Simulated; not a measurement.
## Stack of 1T-SnSSe under 1T-MgBr2, upper layer turned by 180° in a perpendicular field

Wanted: the out-of-plane response of the stack of 1T-SnSSe under 1T-MgBr2, upper layer turned by 180°. A positive field points along +c.

Program: an electronic-structure code. Level of theory: plane-wave DFT, PBE-D3(BJ), built-in PAW. Results are calculated unless marked as measured.

**1. The structure**

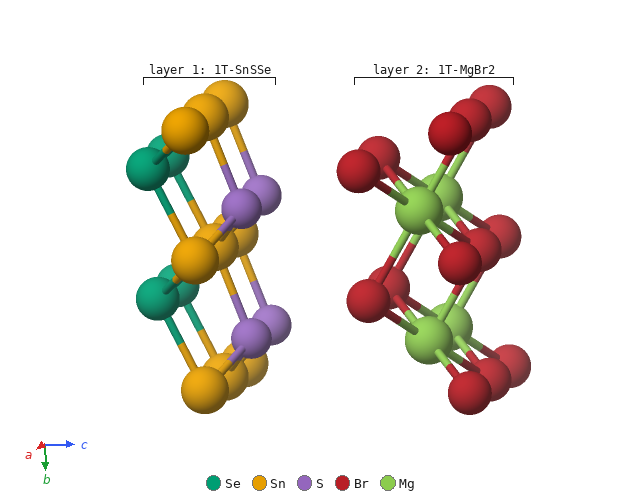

The cell as given, from the side, with the c axis across the page (selenium teal, tin orange, sulfur purple, bromine red, magnesium green). 2×2×1 cells are drawn. Bonds to atoms that aren't drawn are left out. Some periodic images of atoms are drawn too.

The cell holds 6 atoms: 1 Se, 1 Sn, 1 S, 2 Br and 1 Mg. Cell: a = 3.833 Å, b = 3.833 Å, c = 46.224 Å, α = 90.0°, β = 90.0°, γ = 120.0°. Regions: layer 1: 1T-SnSSe, 3 atoms (1 Se, 1 Sn and 1 S); layer 2: 1T-MgBr2, 3 atoms (2 Br and 1 Mg). Vacuum lies along c.

**2. Relaxing the slab**

The starting cell is a guess, so the in-plane lattice and the atoms are relaxed first, with the slab cut off from its images along the normal.

input.yaml

```yaml
crystal:
  lattice:
    - [3.8325, 0.0, 0.0]
    - [-1.91625, 3.31904236, 0.0]
    - [0.0, 0.0, 46.2240833837]
  atoms:
    - { symbol: Se, position: [0.6666666667, 0.3333333333, 0.4175312648] }
    - { symbol: Sn, position: [0.0, 0.0, 0.4424845737] }
    - { symbol: S, position: [0.3333333333, 0.6666666667, 0.4618343828] }
    - { symbol: Br, position: [0.6666666667, 0.3333333333, 0.5288989901] }
    - { symbol: Mg, position: [0.3333333333, 0.6666666667, 0.5556838626] }
    - { symbol: Br, position: [0.0, 0.0, 0.5824687352] }
  periodic: [true, true, false]
kpoints:
  mp_grid: { grid: [12, 12, 1] }
hamiltonian:
  xc: pbe
  dispersion: d3bj
scf:
  occupations: { method: fermi_dirac, width: 0.05 }
  convergence: { dr2_threshold: 1.0e-09 }
relax:
  f_tol: 0.004
  max_steps: 90
  cell: {}
output:
  write_potential: true
  write_density: true
  volumetric_format: npy
```

Command:

```bash
> dft run input.yaml --threads 2 --pin off --max-ram 3072MiB --backend cpu --events-out ev --progress --plain --runs-dir out
```

Numbers of over 12 decimals in the logs are rounded to 6 here.

The log of the run:

```text
Warning: relax.cell: scf.convergence.dr2_threshold = 1e-9 eV is looser than the 1.93169329576e-10 eV advised for a relaxation that steers and ends on the stress (1e-10 eV for each atom of the cell: 6, times the square of relax.cell.stress_2d_tol = 0.05 N/m over 17.6 Å (the atoms' height at the walk's start and 5 Å past either face), 2.837e-2 GPa, over a crystal's default 0.05). What an SCF threshold leaves in a stress goes as its square root, and in the free energy as the threshold itself, and one threshold admits the most on a small cell: [figures from the program's tests cut] Set scf.convergence.dr2_threshold to 1.93169329576e-10 eV or tighter. [rest of the remark cut]
Engine: dft, x86_64-unknown-linux-gnu
Pseudopotentials: kind: paw
Pseudopotential: Se, paw, valence charge 16, recommended cutoff 420 eV (normal), Se.paw
Pseudopotential: Sn, paw, valence charge 14, recommended cutoff 420 eV (normal), Sn.paw
Pseudopotential: S, paw, valence charge 6, recommended cutoff 420 eV (normal), S.paw
Pseudopotential: Br, paw, valence charge 7, recommended cutoff 420 eV (normal), Br.paw
Pseudopotential: Mg, paw, valence charge 10, recommended cutoff 420 eV (normal), Mg.paw
Functional definition: PBE
  parameter kappa = 0.804
  parameter beta = 0.066725
  exchange = pbe_x(kappa = kappa, mu = beta*pi^2/3)
  correlation = pbe_c(beta = beta)
Crystal: 6 atoms, lattice volume = 587.981 Å³
Basis set: ecut = 420 eV, 11459 PW (Γ), exchange–correlation on 54×54×640 points (8 copies of the dense FFT grid, shifted against one another)
Bands: 36, of which v1, the nominal top of the filled ones, is band 30 counted from 1 (29 counted from 0)
Symmetry: 6 space group operations
Space group: P3m1 (ITA 156), of the structure as read, at distance tolerance 8.4e-5 Å
k-points: 19 of 144 (time reversal used)
Non-local potential: Se, projectors of the file, l = 0: 2, l = 1: 2, l = 2: 3, l = 3: 1
Non-local potential: Sn, projectors of the file, l = 0: 2, l = 1: 2, l = 2: 2, l = 3: 2
Non-local potential: S, projectors of the file, l = 0: 2, l = 1: 2, l = 2: 2
Non-local potential: Br, projectors of the file, l = 0: 2, l = 1: 2, l = 2: 2
Non-local potential: Mg, projectors of the file, l = 0: 3, l = 1: 2, l = 2: 1
PAW form: soft (Blöchl's): semilocal exchange-correlation on the pseudo side does not see the compensation charge
PAW one-centre angular grid: Se, 590 points (default); XC on 64 Gauss nodes
PAW one-centre angular grid: Sn, 590 points (default); XC on 64 Gauss nodes
PAW one-centre angular grid: S, 110 points (default); XC on 64 Gauss nodes
PAW one-centre angular grid: Br, 110 points (default); XC on 64 Gauss nodes
PAW one-centre angular grid: Mg, 110 points (default); XC on 64 Gauss nodes
Initial density: superposition of atomic densities (neutral atoms: chi_scale 0, normalization atom), corrected by the library's trained network
Initial wavefunctions: pseudopotential atomic-orbital guess
Functional: x = pbe(κ = 0.804, μ = 0.219515), c = pbe(β = 0.066725)
SCF iter   1: F=—  HF=-19889.764776 eV  |F-HF|=—  |Δ(HF+E_count)|=         —  Δρ=1.56e-3  dr2=3.41e-2  ethr=1.77e-3  ⟨swp⟩=19.6  Hψ=5481  notcnv=0  defer=6
preconditioner: auto → Resta (q_TF=auto, 1.865 Å⁻¹)  ε∞=1.6  [insulator: Δε(μ)=1.016 eV  Ē_g=10.879 eV  σ=0.050 eV  W_gap=1.00  n_scr=26 (ndim 8)  ℏωp=8.7 eV  f_vac=0.753  D(μ)=0.00/eV (n_scr^D=0)  ε∞_Penn≈1.6  vacuum switching on, ρ_ref=8.6e-3 e/Å³]
SCF iter   2: F=—  HF=-19889.759365 eV  |F-HF|=—  |Δ(HF+E_count)|=   5.41e-3  Δρ=5.04e-4  dr2=3.12e-3  ethr=5.69e-5  ⟨swp⟩=3.9  Hψ=1758  notcnv=0  defer=30
SCF iter   3: F=—  HF=-19889.759286 eV  |F-HF|=—  |Δ(HF+E_count)|=   7.92e-5  Δρ=2.44e-4  dr2=1.50e-3  ethr=5.19e-6  ⟨swp⟩=3.6  Hψ=1436  notcnv=0  defer=30
SCF iter   4: F=—  HF=-19889.759233 eV  |F-HF|=—  |Δ(HF+E_count)|=   5.34e-5  Δρ=1.35e-4  dr2=2.50e-4  ethr=2.51e-6  ⟨swp⟩=2.8  Hψ=944  notcnv=0  defer=30
SCF iter   5: F=—  HF=-19889.759264 eV  |F-HF|=—  |Δ(HF+E_count)|=   3.07e-5  Δρ=7.54e-5  dr2=4.90e-5  ethr=4.16e-7  ⟨swp⟩=3.2  Hψ=1060  notcnv=0  defer=30
SCF iter   6: F=—  HF=-19889.759285 eV  |F-HF|=—  |Δ(HF+E_count)|=   2.11e-5  Δρ=2.42e-5  dr2=4.65e-6  ethr=8.17e-8  ⟨swp⟩=3.2  Hψ=1189  notcnv=0  defer=30
SCF iter   7: F=—  HF=-19889.759342 eV  |F-HF|=—  |Δ(HF+E_count)|=   5.76e-5  Δρ=5.90e-6  dr2=2.27e-7  ethr=7.74e-9  ⟨swp⟩=3.4  Hψ=1468  notcnv=0  defer=30
SCF iter   8: F=—  HF=-19889.759342 eV  |F-HF|=—  |Δ(HF+E_count)|=   1.96e-7  Δρ=1.80e-6  dr2=1.58e-8  ethr=3.79e-10  ⟨swp⟩=3.0  Hψ=1333  notcnv=0  defer=30
SCF iter   9: F=-19889.759343 eV  HF=-19889.759343 eV  |F-HF|=4.49e-9  |Δ(HF+E_count)|=   6.76e-8  Δρ=4.08e-7  dr2=9.05e-10  ethr=1.67e-12  ⟨swp⟩=11.6  Hψ=6579  notcnv=0
SCF 1 converged in 9 iterations: F = -19889.759343 eV  dr2 = 9.05e-10
  greatest PAW one-centre occupation: 1.000 electrons in one spin orbital (limit 2), on the Mg atom at site 4 (counted from 0), in its partial waves of l = 0
relax step   1: F+E_penalty+E_count = -19889.75934254 eV  Δ(F+E_penalty+E_count) = +0.000e0 eV  max|allowed force component| = 4.582e0 eV/Å  Δτ_max = 0.0000 Å  P = +19.523 N/m  Ω = 587.981 Å³  fix = [c, alpha, beta]  reactions: c +0.000 N/m  (9 SCF iters, accepted)
Crystal: 6 atoms, lattice volume = 597.407 Å³
Basis set: ecut = 420 eV, 11771 PW (Γ), exchange–correlation on 54×54×640 points (8 copies of the dense FFT grid, shifted against one another)
Initial density: handed on by an earlier stage of this run
Initial wavefunctions: those handed on with the density
iter 1 solved again at ethr=2.03e-4 eV; its pass at ethr=3.10e-3 eV (dr2=1.22e-1 eV) is discarded
SCF iter   1: F=—  HF=-19891.550109 eV  |F-HF|=—  |Δ(HF+E_count)|=         —  Δρ=3.79e-3  dr2=1.20e-1  ethr=2.03e-4  ⟨swp⟩=4.3  Hψ=5336  notcnv=0
preconditioner: auto → Resta (q_TF=auto, 1.860 Å⁻¹)  ε∞=1.7  [insulator: Δε(μ)=1.306 eV  Ē_g=10.517 eV  σ=0.050 eV  W_gap=1.00  n_scr=26 (ndim 8)  ℏωp=8.6 eV  f_vac=0.748  D(μ)=0.00/eV (n_scr^D=0)  ε∞_Penn≈1.7  vacuum switching on, ρ_ref=8.0e-3 e/Å³]
SCF iter   2: F=—  HF=-19891.526754 eV  |F-HF|=—  |Δ(HF+E_count)|=   2.34e-2  Δρ=1.91e-3  dr2=3.58e-2  ethr=2.01e-4  ⟨swp⟩=4.4  Hψ=1219  notcnv=0
SCF iter   3: F=—  HF=-19891.525771 eV  |F-HF|=—  |Δ(HF+E_count)|=   9.83e-4  Δρ=1.15e-3  dr2=3.17e-2  ethr=5.96e-5  ⟨swp⟩=4.4  Hψ=1441  notcnv=0  defer=2
SCF iter   4: F=—  HF=-19891.521740 eV  |F-HF|=—  |Δ(HF+E_count)|=   4.03e-3  Δρ=5.44e-4  dr2=1.07e-3  ethr=5.29e-5  ⟨swp⟩=2.9  Hψ=1029  notcnv=0  defer=18
[...]
relax step   4: F+E_penalty+E_count = -19892.46229699 eV  Δ(F+E_penalty+E_count) = -1.681e-1 eV  max|allowed force component| = 1.943e-1 eV/Å  Δτ_max = 0.1940 Å  P = -0.829 N/m  Ω = 588.505 Å³  energy of the carried Pulay correction = -3.250e-5 eV  fix = [c, alpha, beta]  reactions: c -0.000 N/m  (10 SCF iters, accepted)
[...]
relax step   5: F+E_penalty+E_count = -19892.52776815 eV  Δ(F+E_penalty+E_count) = -6.547e-2 eV  max|allowed force component| = 1.082e-1 eV/Å  Δτ_max = 0.1937 Å  P = -0.985 N/m  Ω = 583.396 Å³  energy of the carried Pulay correction = +2.855e-4 eV  fix = [c, alpha, beta]  reactions: c -0.000 N/m  (10 SCF iters, accepted)
[...]
relax step   6: F+E_penalty+E_count = -19892.54364228 eV  Δ(F+E_penalty+E_count) = -1.587e-2 eV  max|allowed force component| = 6.556e-2 eV/Å  Δτ_max = 0.0757 Å  P = -0.559 N/m  Ω = 576.839 Å³  energy of the carried Pulay correction = +6.977e-4 eV  fix = [c, alpha, beta]  reactions: c -0.000 N/m  (9 SCF iters, accepted)
[...]
relax step   7: F+E_penalty+E_count = -19892.54787867 eV  Δ(F+E_penalty+E_count) = -4.236e-3 eV  max|allowed force component| = 1.550e-1 eV/Å  Δτ_max = 0.0847 Å  P = -0.056 N/m  Ω = 570.707 Å³  energy of the carried Pulay correction = +1.087e-3 eV  fix = [c, alpha, beta]  reactions: c -0.000 N/m  (10 SCF iters, accepted)
[...]
relax step   8: F+E_penalty+E_count = -19892.54877108 eV  Δ(F+E_penalty+E_count) = -8.924e-4 eV  max|allowed force component| = 3.707e-3 eV/Å  Δτ_max = 0.0117 Å  P = -0.033 N/m  Ω = 570.539 Å³  energy of the carried Pulay correction = +1.098e-3 eV  fix = [c, alpha, beta]  reactions: c -0.000 N/m  (8 SCF iters, accepted)
[...]
relax step   9: F+E_penalty+E_count = -19892.54879051 eV  Δ(F+E_penalty+E_count) = -1.944e-5 eV  max|allowed force component| = 2.893e-3 eV/Å  Δτ_max = 0.0032 Å  P = -0.022 N/m  Ω = 570.450 Å³  energy of the carried Pulay correction = +1.104e-3 eV  fix = [c, alpha, beta]  reactions: c -0.000 N/m  (7 SCF iters, accepted)
Initial wavefunctions: pseudopotential atomic-orbital guess (no wavefunctions were taken with the density)
iter 1 solved again at ethr=8.64e-7 eV; its pass at ethr=3.10e-3 eV (dr2=5.18e-4 eV) is discarded
SCF iter   1: F=—  HF=-19892.548141 eV  |F-HF|=—  |Δ(HF+E_count)|=         —  Δρ=1.21e-5  dr2=1.28e-7  ethr=8.64e-7  ⟨swp⟩=5.4  Hψ=7741  notcnv=0
eigensolver tolerance schedule: the retry pair's looser diagonalisation over-reported the residual by 4049.47 of it (diagonalisation noise at an unbounded share of the residual, at the tolerance the schedule requests for it); recorded, not acted on — ethr = c·dr2/N_el stays at c = 1.0e-1
SCF iter   2: F=—  HF=-19892.548136 eV  |F-HF|=—  |Δ(HF+E_count)|=   5.01e-6  Δρ=6.07e-6  dr2=4.52e-8  ethr=2.13e-10  ⟨swp⟩=5.1  Hψ=2382  notcnv=0
SCF iter   3: F=—  HF=-19892.548136 eV  |F-HF|=—  |Δ(HF+E_count)|=   1.21e-7  Δρ=2.19e-6  dr2=9.36e-8  ethr=7.53e-11  ⟨swp⟩=3.3  Hψ=1356  notcnv=0
SCF iter   4: F=—  HF=-19892.548136 eV  |F-HF|=—  |Δ(HF+E_count)|=  4.77e-10  Δρ=1.26e-6  dr2=3.30e-8  ethr=7.53e-11  ⟨swp⟩=2.2  Hψ=833  notcnv=0
SCF iter   5: F=—  HF=-19892.548136 eV  |F-HF|=—  |Δ(HF+E_count)|=  2.04e-10  Δρ=5.17e-7  dr2=2.10e-9  ethr=5.50e-11  ⟨swp⟩=1.7  Hψ=725  notcnv=0
SCF iter   6: F=-19892.548136 eV  HF=-19892.548136 eV  |F-HF|=4.07e-10  |Δ(HF+E_count)|=  8.95e-10  Δρ=1.17e-7  dr2=9.38e-11  ethr=1.67e-12  ⟨swp⟩=15.8  Hψ=5443  notcnv=0
SCF 10 converged in 6 iterations: F = -19892.548136 eV  dr2 = 9.38e-11
relax step  10: F+E_penalty+E_count = -19892.54813593 eV  Δ(F+E_penalty+E_count) = +6.546e-4 eV  max|allowed force component| = 2.619e-3 eV/Å  Δτ_max = 0.0000 Å  P = -0.041 N/m  Ω = 570.450 Å³  fix = [c, alpha, beta]  reactions: c -0.000 N/m  stress off target by 4.10e-2 N/m on what of the cell is left free  SCF on the basis re-selected at this cell (its energy is not comparable with the rows above)  (6 SCF iters)
basis re-selected at this cell: Δ(F+E_penalty+E_count) = +6.546e-4 eV, ΔP = -0.019 N/m vs the last step (what re-selecting the basis moved, of the pressure what is left beyond the Pulay correction that the steps carried, after the strain that the cell walked since its last selection, with what the two solves' SCF thresholds leave and, on support functions, any second-order correction that the steps lacked; it is no m [...]
WARN: The output density's exchange-correlation potential varies sharply where the density is thin. Do not read a vacuum level from v_tot or v_xc, or from such a field of the output density. On a cell that repeats whose density bears no net charge and no dipole along the vacuum's axis use v_es (v_loc + v_h of the components); under efield.dipole_correction with no amplitude use v_es + v_field, which holds any externa [...]
SCF converged after 6 iterations
Free energy (F): -19892.548136 eV
Harris-Foulkes:  -19892.548136 eV  (|F-HF|=4.07e-10)
Internal energy: -19892.548132 eV  (E = F + TS)
E sigma→0 (E₀):  -19892.548134 eV
Entropy (-TS):   -0.000004 eV (-0.001 meV/atom)
Fermi energy:    -5.648358 eV
--- Per-component energies (eV) ---
  E_band       = -1614.810817
  E_kinetic    = 756.251473
  E_local      = -207791.504810  (includes V_loc(G=0)·N_el)
  E_nonlocal   = -361.639373
  E_hartree    = 103254.602189
  E_xc         = -1140.836411
  E_vxc        = -525.286929  (∫ρ·V_xc dr)
  E_paw        = -11439.516258  (= ΣΔE_a)
  E_vpaw       = -201.834528  (= ΣTr[D̂ρ^β])
  E_aug_tail   = -0.000617  (compensation charges beyond the density's cutoff)
  E_ewald      = 96831.635332
  E_disp       = -1.539658  (pairwise vdW)
  E_smearing   = -0.000004  (= −TS)
  E_closure    = 0.000000  (closes the sum)
  Σ components = -19892.548136   (vs F -19892.548136, Δ=0.00e0)
--- Forces (eV/Å), atoms counted from 1 ---
  atom   1  Se     0.00000000    -0.00000000     0.00165032
  atom   2  Sn     0.00000000     0.00000000     0.00167451
  atom   3  S      0.00000000     0.00000000    -0.00261948
  atom   4  Br     0.00000000     0.00000000     0.00155872
  atom   5  Mg     0.00000000    -0.00000000     0.00017839
  atom   6  Br     0.00000000    -0.00000000    -0.00244307
  max |Σ_I F_I| component: 6.06e-7 eV/Å
--- 2D stress c σ (N/m, compression-positive) ---
       -0.041007       0.000000      -0.000000
        0.000000      -0.041007       0.000000
       -0.000000       0.000000      -0.000000
  P = ½ c Tr σ = -0.0410 N/m
--- Band table (eV; the first three rows and the last of 19) ---
  k-point 0: bands = [... 26 lower, -7.0922, -7.0281, -6.1735, -6.1735, -4.4421, -2.8966, -2.0699, -1.3732, ... 2 higher]
  k-point 1: bands = [... 26 lower, -7.1729, -6.9878, -6.6018, -6.1819, -4.1203, -2.4742, -1.8554, -1.4413, ... 2 higher]
  k-point 2: bands = [... 26 lower, -7.3847, -7.2675, -6.9159, -6.2389, -3.8692, -2.1139, -1.3015, -1.0075, ... 2 higher]
  k-point 18: bands = [... 26 lower, -8.0046, -7.9397, -7.1186, -6.9230, -4.1411, -0.9649, -0.5787, -0.4844, ... 2 higher]
  the weakly bound empty levels are not read free of the cell's end (no_gap_told)
--- Relaxed structure (9 steps of the walk, 9 accepted, 1 SCFs on fresh bases) ---
  F+E_penalty+E_count = -19892.54813593 eV   max|allowed force component| = 2.619e-3 eV/Å   (the final SCF, on the basis selected at the relaxed cell)
  cell:  # Å, volume = 570.4496 Å³
    - [3.774932, 0, 0]
    - [-1.887466, 3.269187, 0]
    - [0, 0, 46.2240833837]
  atoms:
    - { symbol: Se, position: [0.666667, 0.333333, 0.398058] }
    - { symbol: Sn, position: [-2.1406141938977252e-17, 0, 0.432893] }
    - { symbol: S, position: [0.333333, 0.666667, 0.464272] }
    - { symbol: Br, position: [0.666667, 0.333333, 0.531467] }
    - { symbol: Mg, position: [0.333333, 0.666667, 0.564517] }
    - { symbol: Br, position: [3.3980001202076434e-17, 0, 0.597694] }
```

The job ended after 9.5 min (2 threads of Intel Xeon at 2.50GHz (Skylake/Cascade Lake), shared host; peak memory 0.96 GiB; 17 min of CPU time).

The steps of the relaxation:

```
step  energy less that of the first step (eV)  largest force component (eV/Å)  volume (Å³)
   1                                   0.0000                          4.5822       587.98
   2                                  -1.7627                          2.7914       597.41
   3                                  -2.5349                          0.7698       594.78
   4                                  -2.7030                          0.1943       588.51
   5                                  -2.7684                          0.1082       583.40
   6                                  -2.7843                          0.0656       576.84
   7                                  -2.7885                          0.1550       570.71
   8                                  -2.7894                          0.0037       570.54
   9                                  -2.7894                          0.0029       570.45
 10*                                  -2.7888                          0.0026       570.45
```

Relaxation steps marked * repeat the geometry before them on a plane-wave basis chosen anew for their cell, so energy and pressure can jump there.

The run keeps the 6 symmetry operations that it works with, so distortions that break them were not tested.

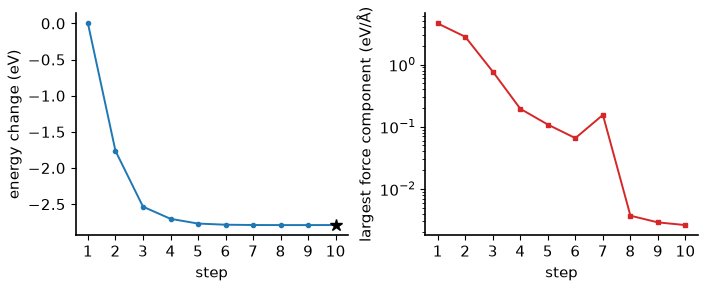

Energy and largest force along the relaxation. Stars mark steps on a basis chosen anew.

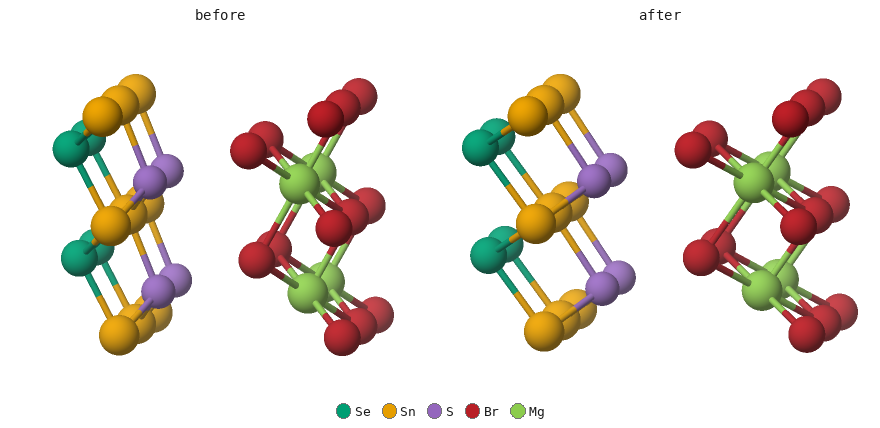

The structure before and after the relaxation, drawn at the same scale. Bonds to atoms that aren't drawn are left out.

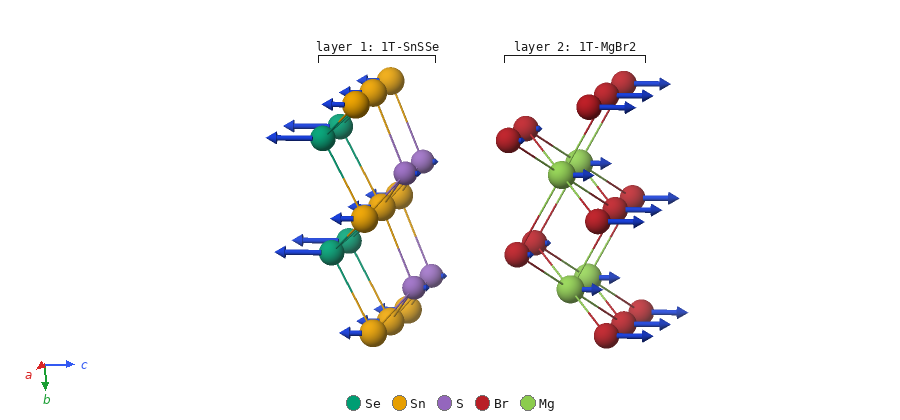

Displacements in the relaxation, exaggerated, measured against the changing cell; the longest in the cell stands for 0.90 Å. Bonds to atoms that aren't drawn are left out. 2×2×1 cells are drawn. Some periodic images of atoms are drawn too.

```
cell as run  before  after  change
      a (Å)   3.833  3.775  -1.5 %
      b (Å)   3.833  3.775  -1.5 %
```

The atoms that moved most (Å, along periodic axes as changes of fractional coordinates times the final cell, across vacuum about the mean position):

| atom | dx | dy | dz | length |
| --- | --- | --- | --- | --- |
| Se1 | 0.000 | 0.000 | -0.900 | 0.900 |
| Br6 | 0.000 | 0.000 | 0.704 | 0.704 |
| Sn2 | 0.000 | 0.000 | -0.443 | 0.443 |
| Mg5 | 0.000 | 0.000 | 0.408 | 0.408 |
| Br4 | 0.000 | 0.000 | 0.119 | 0.119 |
| S3 | 0.000 | 0.000 | 0.113 | 0.113 |

Final coordinates:

```cif
data_structure
_symmetry_space_group_name_H-M 'P 1'
_symmetry_Int_Tables_number 1
_cell_length_a 3.7749
_cell_length_b 3.7749
_cell_length_c 46.2241
_cell_angle_alpha 90.000
_cell_angle_beta 90.000
_cell_angle_gamma 120.000
_cell_volume 570.45
loop_
_atom_site_label
_atom_site_type_symbol
_atom_site_fract_x
_atom_site_fract_y
_atom_site_fract_z
_atom_site_occupancy
Se1 Se 0.66667 0.33333 0.39806 1
Sn2 Sn 0.00000 0.00000 0.43289 1
S3 S 0.33333 0.66667 0.46427 1
Br4 Br 0.66667 0.33333 0.53147 1
Mg5 Mg 0.33333 0.66667 0.56452 1
Br6 Br 0.00000 0.00000 0.59769 1
```

The lattice constant a goes from 3.833 to 3.775 Å.

(Part 1 of 2 ends here.)

[Logs are printed without paths, hosts, clocks, repeated set-up lines and the standing remarks that a program may print on its own settings, such as how far it seeks lower states.]

[Hosts, paths, dates, database ids (printed as entryN), source tags and the programs' standing remarks are cut or masked in the printed files.]

[Maps of the electrostatic potential energy from the program leave out the sawtooth potential of an applied field or a dipole correction, so their vacuum need not be flat; planar profiles and work functions include it.]
